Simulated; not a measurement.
# Bands of 2H-MoTe₂ 4 layers, 2H (AA') along high-symmetry lines

2H-MoTe₂ 4 layers, 2H (AA'), a = 3.499 Å in the plane. These bands were calculated with the PBE functional (a plane-wave cutoff of 420 eV and 18 × 18 × 1 k-points). Zero is the top of the valence band.

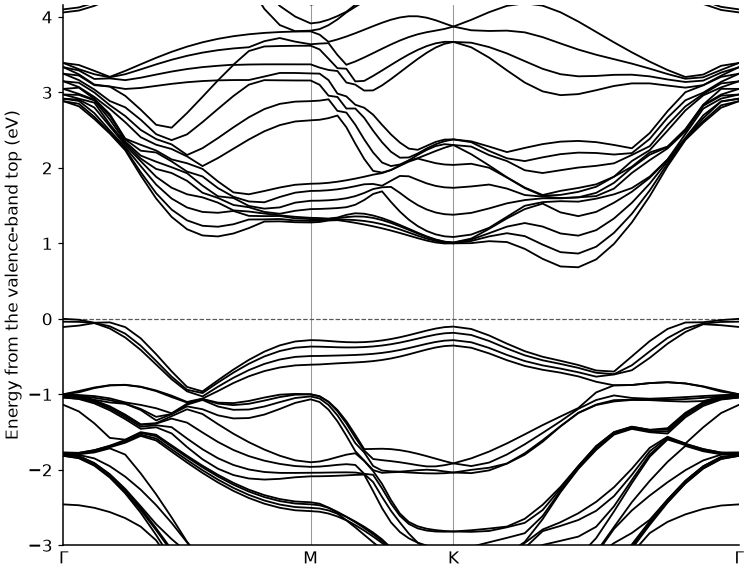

On the lines shown, the highest filled state is at Γ, the lowest empty one between K and Γ (about 44 % of the way from K). That makes an indirect gap of 0.68 eV. Vertical transitions start at 1.10 eV, at K. Spin–orbit coupling is left out.

| point | highest filled (eV) | lowest empty (eV) | difference (eV) |
| --- | --- | --- | --- |
| Γ | 0.00 | 2.88 | 2.88 |
| M | −0.28 | 1.28 | 1.56 |
| K | −0.10 | 1.00 | 1.10 |

Measured cost: 83 s on 4 threads of Intel Xeon Platinum 8488C (Sapphire Rapids), shared host (SCF, bands and DOS, PBE-D3(BJ), Te2Mo, 12 atoms, k-mesh 18×18×1, cutoff 420 eV).
